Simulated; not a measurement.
## Run report: WHClOF4, molecular dynamics (part 1 of 4)

WHClOF4, computed with RKS BLYP-D4/def2-SVP.

It belongs to a series of runs on one base structure; here: dynamics from the last frame of an earlier run.

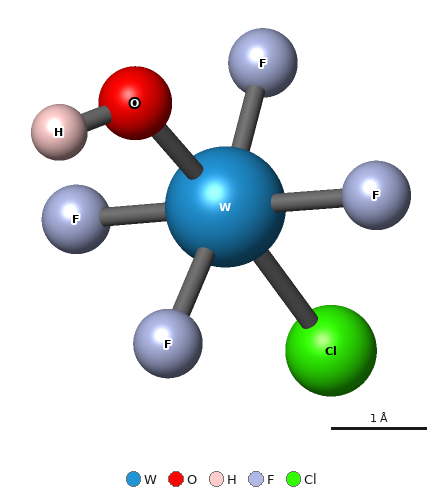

The structure as given in the input (ball-and-stick view, seen at a tilt). Sticks mark near contacts. Bond lengths as drawn: Cl–W 2.36 Å, F–W 1.87 to 1.89 Å, H–O 0.99 Å and O–W 1.89 Å.

The input:
```yaml
crystal:
  periodic: [false, false, false]
  atoms:
    - { symbol: W, position_ang: [0.016799, -0.027581, -0.03336] }
    - { symbol: O, position_ang: [-0.080016, -0.030328, 1.849968] }
    - { symbol: H, position_ang: [-0.829424, 0.379491, 2.349593] }
    - { symbol: F, position_ang: [1.874105, 0.072223, 0.11693] }
    - { symbol: F, position_ang: [0.019107, 1.863336, 0.036404] }
    - { symbol: F, position_ang: [-1.852508, 0.028659, -0.019033] }
    - { symbol: F, position_ang: [0.028665, -1.916491, -0.136296] }
    - { symbol: Cl, position_ang: [-0.051762, -0.000321, -2.38741] }
basis:
  gaussian: { orbitals: def2-SVP }
hamiltonian:
  xc: blyp
  dispersion: d4
md:
  timestep: 0.5
  n_steps: 150
  ensemble: nve
  temperature: 400.0
  initial_velocities: maxwell_boltzmann
  seed: 489120
```

Run on 2 threads of Arm Neoverse V2, 24 GiB of memory available, shared host.

Run as:
```bash
dft run input.yaml --threads 2 --pin off --max-ram 3072MiB --backend cpu --events-out ev --progress --plain --runs-dir out
```

The program's output:
```
Engine: dft, aarch64-unknown-linux-gnu
Functional definition: BLYP
  parameter beta = 0.0042
  parameter a = 0.04918
  parameter b = 0.132
  parameter c = 0.2533
  parameter d = 0.349
  exchange = b88_x(beta = beta)
  correlation = lyp_c(a = a, b = b, c = c, d = d)
1295 factors; their error is unknown
mean field evaluation 1: about -27253.5179 eV, gradient 1.0e2 eV
mean field evaluation 2: about -26955.2448 eV, gradient 3.4e2 eV
mean field evaluation 4: about -27267.3873 eV, gradient 4.8e1 eV
mean field evaluation 8: about -27271.4811 eV, gradient 1.6e0 eV
mean field evaluation 16: about -27271.4082 eV, gradient 4.4e-2 eV
mean field -27271.40824475 eV, -1002.2057677701 hartree, gradient 6.2e-5 eV, S^2 0.000000; 0 other end points of the search recorded, 0 dependent functions left out
the calculation of the forces begins
reference -27271.40866595 eV, -1002.2057832488 hartree; 38, 38 occupied and 87, 87 virtual orbitals, 1295 factors
md step     0: t =     0.00 fs  T =   400.0 K  F+E_penalty+E_count = -27271.88681372 eV  E_kin = 0.310224 eV  conserved = -27271.57658972 eV  (36 SCF iters)
these checks for a lower state are left out or cut short: starts, cluster_reference, orbital_swaps, neighbouring_geometries, increment
1295 factors; their error is unknown
mean field -27271.41050204 eV, -1002.2058507241 hartree, gradient 1.1e-5 eV, S^2 0.000000; 0 other end points of the search recorded, 0 dependent functions left out
the calculation of the forces begins
reference -27271.41092314 eV, -1002.2058661991 hartree; 38, 38 occupied and 87, 87 virtual orbitals, 1295 factors
md step     1: t =     0.50 fs  T =   403.0 K  F+E_penalty+E_count = -27271.88924180 eV  E_kin = 0.312539 eV  conserved = -27271.57670287 eV  (35 SCF iters, 11 dispersion substeps)
[... from here on the SCF iterations and repeated set-up lines of each step are left out, up to the last step ...]
md step     2: t =     1.00 fs  T =   393.9 K  F+E_penalty+E_count = -27271.88200528 eV  E_kin = 0.305465 eV  conserved = -27271.57654042 eV  (34 SCF iters, 11 dispersion substeps)
md step     3: t =     1.50 fs  T =   376.3 K  F+E_penalty+E_count = -27271.86794585 eV  E_kin = 0.291815 eV  conserved = -27271.57613106 eV  (34 SCF iters, 11 dispersion substeps)
md step     4: t =     2.00 fs  T =   358.3 K  F+E_penalty+E_count = -27271.85354838 eV  E_kin = 0.277858 eV  conserved = -27271.57569033 eV  (35 SCF iters, 11 dispersion substeps)
md step     5: t =     2.50 fs  T =   348.2 K  F+E_penalty+E_count = -27271.84559213 eV  E_kin = 0.270082 eV  conserved = -27271.57550989 eV  (34 SCF iters, 11 dispersion substeps)
md step     6: t =     3.00 fs  T =   349.6 K  F+E_penalty+E_count = -27271.84682079 eV  E_kin = 0.271101 eV  conserved = -27271.57571961 eV  (34 SCF iters, 11 dispersion substeps)
md step     7: t =     3.50 fs  T =   358.3 K  F+E_penalty+E_count = -27271.85404882 eV  E_kin = 0.277883 eV  conserved = -27271.57616621 eV  (34 SCF iters, 11 dispersion substeps)
md step     8: t =     4.00 fs  T =   366.0 K  F+E_penalty+E_count = -27271.86040345 eV  E_kin = 0.283849 eV  conserved = -27271.57655483 eV  (34 SCF iters, 11 dispersion substeps)
md step     9: t =     4.50 fs  T =   364.9 K  F+E_penalty+E_count = -27271.85971663 eV  E_kin = 0.283033 eV  conserved = -27271.57668404 eV  (33 SCF iters, 11 dispersion substeps)
md step    10: t =     5.00 fs  T =   352.2 K  F+E_penalty+E_count = -27271.84967320 eV  E_kin = 0.273132 eV  conserved = -27271.57654124 eV  (35 SCF iters, 11 dispersion substeps)
md step    11: t =     5.50 fs  T =   330.0 K  F+E_penalty+E_count = -27271.83218239 eV  E_kin = 0.255943 eV  conserved = -27271.57623953 eV  (34 SCF iters, 11 dispersion substeps)
md step    12: t =     6.00 fs  T =   304.1 K  F+E_penalty+E_count = -27271.81175413 eV  E_kin = 0.235836 eV  conserved = -27271.57591771 eV  (35 SCF iters, 11 dispersion substeps)
md step    13: t =     6.50 fs  T =   280.7 K  F+E_penalty+E_count = -27271.79335899 eV  E_kin = 0.217679 eV  conserved = -27271.57568005 eV  (35 SCF iters, 11 dispersion substeps)
md step    14: t =     7.00 fs  T =   264.5 K  F+E_penalty+E_count = -27271.78072930 eV  E_kin = 0.205144 eV  conserved = -27271.57558524 eV  (35 SCF iters, 11 dispersion substeps)
md step    15: t =     7.50 fs  T =   257.5 K  F+E_penalty+E_count = -27271.77536806 eV  E_kin = 0.199716 eV  conserved = -27271.57565193 eV  (33 SCF iters, 11 dispersion substeps)
md step    16: t =     8.00 fs  T =   258.3 K  F+E_penalty+E_count = -27271.77621955 eV  E_kin = 0.200355 eV  conserved = -27271.57586487 eV  (35 SCF iters, 11 dispersion substeps)
md step    17: t =     8.50 fs  T =   262.7 K  F+E_penalty+E_count = -27271.77994127 eV  E_kin = 0.203772 eV  conserved = -27271.57616900 eV  (34 SCF iters, 11 dispersion substeps)
md step    18: t =     9.00 fs  T =   264.8 K  F+E_penalty+E_count = -27271.78184004 eV  E_kin = 0.205378 eV  conserved = -27271.57646232 eV  (34 SCF iters, 11 dispersion substeps)
md step    19: t =     9.50 fs  T =   259.1 K  F+E_penalty+E_count = -27271.77753606 eV  E_kin = 0.200931 eV  conserved = -27271.57660532 eV  (34 SCF iters, 11 dispersion substeps)
md step    20: t =    10.00 fs  T =   243.2 K  F+E_penalty+E_count = -27271.76511959 eV  E_kin = 0.188641 eV  conserved = -27271.57647905 eV  (36 SCF iters, 11 dispersion substeps)
md step    21: t =    10.50 fs  T =   220.2 K  F+E_penalty+E_count = -27271.74687075 eV  E_kin = 0.170785 eV  conserved = -27271.57608591 eV  (34 SCF iters, 11 dispersion substeps)
md step    22: t =    11.00 fs  T =   197.8 K  F+E_penalty+E_count = -27271.72903588 eV  E_kin = 0.153414 eV  conserved = -27271.57562160 eV  (34 SCF iters, 11 dispersion substeps)
md step    23: t =    11.50 fs  T =   184.9 K  F+E_penalty+E_count = -27271.71875935 eV  E_kin = 0.143372 eV  conserved = -27271.57538753 eV  (33 SCF iters, 11 dispersion substeps)
md step    24: t =    12.00 fs  T =   185.7 K  F+E_penalty+E_count = -27271.71959424 eV  E_kin = 0.144042 eV  conserved = -27271.57555216 eV  (33 SCF iters, 11 dispersion substeps)
md step    25: t =    12.50 fs  T =   197.3 K  F+E_penalty+E_count = -27271.72904533 eV  E_kin = 0.153051 eV  conserved = -27271.57599426 eV  (34 SCF iters, 11 dispersion substeps)
md step    26: t =    13.00 fs  T =   211.4 K  F+E_penalty+E_count = -27271.74033937 eV  E_kin = 0.163923 eV  conserved = -27271.57641594 eV  (34 SCF iters, 11 dispersion substeps)
md step    27: t =    13.50 fs  T =   219.5 K  F+E_penalty+E_count = -27271.74683360 eV  E_kin = 0.170243 eV  conserved = -27271.57659033 eV  (34 SCF iters, 11 dispersion substeps)
md step    28: t =    14.00 fs  T =   218.0 K  F+E_penalty+E_count = -27271.74552904 eV  E_kin = 0.169047 eV  conserved = -27271.57648213 eV  (34 SCF iters, 11 dispersion substeps)
md step    29: t =    14.50 fs  T =   208.3 K  F+E_penalty+E_count = -27271.73778476 eV  E_kin = 0.161587 eV  conserved = -27271.57619786 eV  (34 SCF iters, 11 dispersion substeps)
md step    30: t =    15.00 fs  T =   195.9 K  F+E_penalty+E_count = -27271.72781618 eV  E_kin = 0.151936 eV  conserved = -27271.57588028 eV  (34 SCF iters, 11 dispersion substeps)
md step    31: t =    15.50 fs  T =   186.8 K  F+E_penalty+E_count = -27271.72050807 eV  E_kin = 0.144867 eV  conserved = -27271.57564078 eV  (34 SCF iters, 11 dispersion substeps)
md step    32: t =    16.00 fs  T =   185.8 K  F+E_penalty+E_count = -27271.71961162 eV  E_kin = 0.144068 eV  conserved = -27271.57554331 eV  (35 SCF iters, 11 dispersion substeps)
md step    33: t =    16.50 fs  T =   194.8 K  F+E_penalty+E_count = -27271.72666551 eV  E_kin = 0.151055 eV  conserved = -27271.57561034 eV  (34 SCF iters, 11 dispersion substeps)
md step    34: t =    17.00 fs  T =   212.5 K  F+E_penalty+E_count = -27271.74060605 eV  E_kin = 0.164778 eV  conserved = -27271.57582854 eV  (34 SCF iters, 11 dispersion substeps)
md step    35: t =    17.50 fs  T =   234.5 K  F+E_penalty+E_count = -27271.75800030 eV  E_kin = 0.181855 eV  conserved = -27271.57614492 eV  (35 SCF iters, 11 dispersion substeps)
md step    36: t =    18.00 fs  T =   254.6 K  F+E_penalty+E_count = -27271.77394933 eV  E_kin = 0.197490 eV  conserved = -27271.57645884 eV  (34 SCF iters, 11 dispersion substeps)
md step    37: t =    18.50 fs  T =   267.0 K  F+E_penalty+E_count = -27271.78373414 eV  E_kin = 0.207104 eV  conserved = -27271.57663026 eV  (34 SCF iters, 11 dispersion substeps)
md step    38: t =    19.00 fs  T =   268.8 K  F+E_penalty+E_count = -27271.78499408 eV  E_kin = 0.208460 eV  conserved = -27271.57653360 eV  (35 SCF iters, 11 dispersion substeps)
md step    39: t =    19.50 fs  T =   262.2 K  F+E_penalty+E_count = -27271.77955036 eV  E_kin = 0.203390 eV  conserved = -27271.57616021 eV  (34 SCF iters, 11 dispersion substeps)
md step    40: t =    20.00 fs  T =   254.9 K  F+E_penalty+E_count = -27271.77335323 eV  E_kin = 0.197657 eV  conserved = -27271.57569597 eV  (34 SCF iters, 11 dispersion substeps)
md step    41: t =    20.50 fs  T =   255.4 K  F+E_penalty+E_count = -27271.77354747 eV  E_kin = 0.198102 eV  conserved = -27271.57544592 eV  (35 SCF iters, 11 dispersion substeps)
md step    42: t =    21.00 fs  T =   268.6 K  F+E_penalty+E_count = -27271.78392330 eV  E_kin = 0.208328 eV  conserved = -27271.57559523 eV  (35 SCF iters, 11 dispersion substeps)
md step    43: t =    21.50 fs  T =   291.6 K  F+E_penalty+E_count = -27271.80221006 eV  E_kin = 0.226172 eV  conserved = -27271.57603804 eV  (34 SCF iters, 11 dispersion substeps)
md step    44: t =    22.00 fs  T =   316.1 K  F+E_penalty+E_count = -27271.82162080 eV  E_kin = 0.245144 eV  conserved = -27271.57647713 eV  (34 SCF iters, 11 dispersion substeps)
md step    45: t =    22.50 fs  T =   333.4 K  F+E_penalty+E_count = -27271.83525016 eV  E_kin = 0.258577 eV  conserved = -27271.57667355 eV  (34 SCF iters, 11 dispersion substeps)
md step    46: t =    23.00 fs  T =   339.3 K  F+E_penalty+E_count = -27271.83975588 eV  E_kin = 0.263174 eV  conserved = -27271.57658142 eV  (34 SCF iters, 11 dispersion substeps)
md step    47: t =    23.50 fs  T =   335.2 K  F+E_penalty+E_count = -27271.83623925 eV  E_kin = 0.259936 eV  conserved = -27271.57630304 eV  (34 SCF iters, 11 dispersion substeps)
md step    48: t =    24.00 fs  T =   326.0 K  F+E_penalty+E_count = -27271.82881434 eV  E_kin = 0.252832 eV  conserved = -27271.57598273 eV  (34 SCF iters, 11 dispersion substeps)
md step    49: t =    24.50 fs  T =   318.1 K  F+E_penalty+E_count = -27271.82240622 eV  E_kin = 0.246672 eV  conserved = -27271.57573444 eV  (34 SCF iters, 11 dispersion substeps)
md step    50: t =    25.00 fs  T =   316.3 K  F+E_penalty+E_count = -27271.82090481 eV  E_kin = 0.245280 eV  conserved = -27271.57562483 eV  (34 SCF iters, 11 dispersion substeps)
md step    51: t =    25.50 fs  T =   322.8 K  F+E_penalty+E_count = -27271.82604391 eV  E_kin = 0.250365 eV  conserved = -27271.57567864 eV  (35 SCF iters, 11 dispersion substeps)
md step    52: t =    26.00 fs  T =   336.7 K  F+E_penalty+E_count = -27271.83697646 eV  E_kin = 0.261093 eV  conserved = -27271.57588340 eV  (34 SCF iters, 11 dispersion substeps)
md step    53: t =    26.50 fs  T =   353.7 K  F+E_penalty+E_count = -27271.85047610 eV  E_kin = 0.274287 eV  conserved = -27271.57618937 eV  (35 SCF iters, 11 dispersion substeps)
md step    54: t =    27.00 fs  T =   367.9 K  F+E_penalty+E_count = -27271.86178982 eV  E_kin = 0.285290 eV  conserved = -27271.57649993 eV  (33 SCF iters, 11 dispersion substeps)
md step    55: t =    27.50 fs  T =   373.3 K  F+E_penalty+E_count = -27271.86622133 eV  E_kin = 0.289543 eV  conserved = -27271.57667856 eV  (33 SCF iters, 11 dispersion substeps)
md step    56: t =    28.00 fs  T =   367.0 K  F+E_penalty+E_count = -27271.86126244 eV  E_kin = 0.284664 eV  conserved = -27271.57659836 eV  (33 SCF iters, 11 dispersion substeps)
md step    57: t =    28.50 fs  T =   351.0 K  F+E_penalty+E_count = -27271.84845108 eV  E_kin = 0.272211 eV  conserved = -27271.57623994 eV  (33 SCF iters, 11 dispersion substeps)
md step    58: t =    29.00 fs  T =   332.3 K  F+E_penalty+E_count = -27271.83349083 eV  E_kin = 0.257718 eV  conserved = -27271.57577302 eV  (33 SCF iters, 11 dispersion substeps)
md step    59: t =    29.50 fs  T =   319.9 K  F+E_penalty+E_count = -27271.82356161 eV  E_kin = 0.248067 eV  conserved = -27271.57549493 eV  (34 SCF iters, 11 dispersion substeps)
md step    60: t =    30.00 fs  T =   318.8 K  F+E_penalty+E_count = -27271.82287890 eV  E_kin = 0.247275 eV  conserved = -27271.57560424 eV  (34 SCF iters, 11 dispersion substeps)
md step    61: t =    30.50 fs  T =   327.2 K  F+E_penalty+E_count = -27271.82979549 eV  E_kin = 0.253777 eV  conserved = -27271.57601871 eV  (35 SCF iters, 11 dispersion substeps)
md step    62: t =    31.00 fs  T =   337.2 K  F+E_penalty+E_count = -27271.83799683 eV  E_kin = 0.261543 eV  conserved = -27271.57645339 eV  (35 SCF iters, 11 dispersion substeps)
md step    63: t =    31.50 fs  T =   340.5 K  F+E_penalty+E_count = -27271.84070319 eV  E_kin = 0.264041 eV  conserved = -27271.57666243 eV  (36 SCF iters, 11 dispersion substeps)
md step    64: t =    32.00 fs  T =   332.5 K  F+E_penalty+E_count = -27271.83443148 eV  E_kin = 0.257846 eV  conserved = -27271.57658519 eV  (34 SCF iters, 11 dispersion substeps)
md step    65: t =    32.50 fs  T =   314.3 K  F+E_penalty+E_count = -27271.82008742 eV  E_kin = 0.243774 eV  conserved = -27271.57631349 eV  (35 SCF iters, 11 dispersion substeps)
md step    66: t =    33.00 fs  T =   291.0 K  F+E_penalty+E_count = -27271.80169925 eV  E_kin = 0.225711 eV  conserved = -27271.57598815 eV  (35 SCF iters, 11 dispersion substeps)
md step    67: t =    33.50 fs  T =   268.9 K  F+E_penalty+E_count = -27271.78427729 eV  E_kin = 0.208552 eV  conserved = -27271.57572487 eV  (34 SCF iters, 11 dispersion substeps)
md step    68: t =    34.00 fs  T =   253.2 K  F+E_penalty+E_count = -27271.77195476 eV  E_kin = 0.196362 eV  conserved = -27271.57559279 eV  (34 SCF iters, 11 dispersion substeps)
md step    69: t =    34.50 fs  T =   246.5 K  F+E_penalty+E_count = -27271.76682728 eV  E_kin = 0.191208 eV  conserved = -27271.57561918 eV  (34 SCF iters, 11 dispersion substeps)
md step    70: t =    35.00 fs  T =   248.4 K  F+E_penalty+E_count = -27271.76847890 eV  E_kin = 0.192682 eV  conserved = -27271.57579655 eV  (34 SCF iters, 11 dispersion substeps)
md step    71: t =    35.50 fs  T =   255.3 K  F+E_penalty+E_count = -27271.77411040 eV  E_kin = 0.198029 eV  conserved = -27271.57608121 eV  (33 SCF iters, 11 dispersion substeps)
md step    72: t =    36.00 fs  T =   261.6 K  F+E_penalty+E_count = -27271.77928652 eV  E_kin = 0.202901 eV  conserved = -27271.57638560 eV  (33 SCF iters, 11 dispersion substeps)
md step    73: t =    36.50 fs  T =   261.5 K  F+E_penalty+E_count = -27271.77937935 eV  E_kin = 0.202798 eV  conserved = -27271.57658142 eV  (33 SCF iters, 11 dispersion substeps)
md step    74: t =    37.00 fs  T =   251.5 K  F+E_penalty+E_count = -27271.77158939 eV  E_kin = 0.195050 eV  conserved = -27271.57653942 eV  (34 SCF iters, 11 dispersion substeps)
md step    75: t =    37.50 fs  T =   232.9 K  F+E_penalty+E_count = -27271.75686201 eV  E_kin = 0.180643 eV  conserved = -27271.57621887 eV  (33 SCF iters, 11 dispersion substeps)
md step    76: t =    38.00 fs  T =   212.2 K  F+E_penalty+E_count = -27271.74034754 eV  E_kin = 0.164593 eV  conserved = -27271.57575496 eV  (33 SCF iters, 11 dispersion substeps)
md step    77: t =    38.50 fs  T =   198.3 K  F+E_penalty+E_count = -27271.72921544 eV  E_kin = 0.153787 eV  conserved = -27271.57542823 eV  (34 SCF iters, 11 dispersion substeps)
md step    78: t =    39.00 fs  T =   197.2 K  F+E_penalty+E_count = -27271.72843578 eV  E_kin = 0.152972 eV  conserved = -27271.57546399 eV  (33 SCF iters, 11 dispersion substeps)
md step    79: t =    39.50 fs  T =   208.4 K  F+E_penalty+E_count = -27271.73747320 eV  E_kin = 0.161641 eV  conserved = -27271.57583215 eV  (34 SCF iters, 11 dispersion substeps)
md step    80: t =    40.00 fs  T =   224.9 K  F+E_penalty+E_count = -27271.75071982 eV  E_kin = 0.174444 eV  conserved = -27271.57627630 eV  (33 SCF iters, 11 dispersion substeps)
md step    81: t =    40.50 fs  T =   238.2 K  F+E_penalty+E_count = -27271.76126386 eV  E_kin = 0.184727 eV  conserved = -27271.57653660 eV  (33 SCF iters, 11 dispersion substeps)
md step    82: t =    41.00 fs  T =   242.8 K  F+E_penalty+E_count = -27271.76483586 eV  E_kin = 0.188317 eV  conserved = -27271.57651876 eV  (32 SCF iters, 11 dispersion substeps)
md step    83: t =    41.50 fs  T =   238.7 K  F+E_penalty+E_count = -27271.76139521 eV  E_kin = 0.185105 eV  conserved = -27271.57629008 eV  (33 SCF iters, 11 dispersion substeps)
md step    84: t =    42.00 fs  T =   229.9 K  F+E_penalty+E_count = -27271.75425364 eV  E_kin = 0.178270 eV  conserved = -27271.57598381 eV  (34 SCF iters, 11 dispersion substeps)
md step    85: t =    42.50 fs  T =   222.2 K  F+E_penalty+E_count = -27271.74807670 eV  E_kin = 0.172358 eV  conserved = -27271.57571917 eV  (34 SCF iters, 11 dispersion substeps)
md step    86: t =    43.00 fs  T =   221.0 K  F+E_penalty+E_count = -27271.74698996 eV  E_kin = 0.171418 eV  conserved = -27271.57557195 eV  (33 SCF iters, 11 dispersion substeps)
```

Run time: the BLYP-D4/def2-SVP dynamics run behind this (8 atoms in its input) took 7.2 min on 2 threads of Arm Neoverse V2. The machine was shared, so the time is rough. The program was a development build.
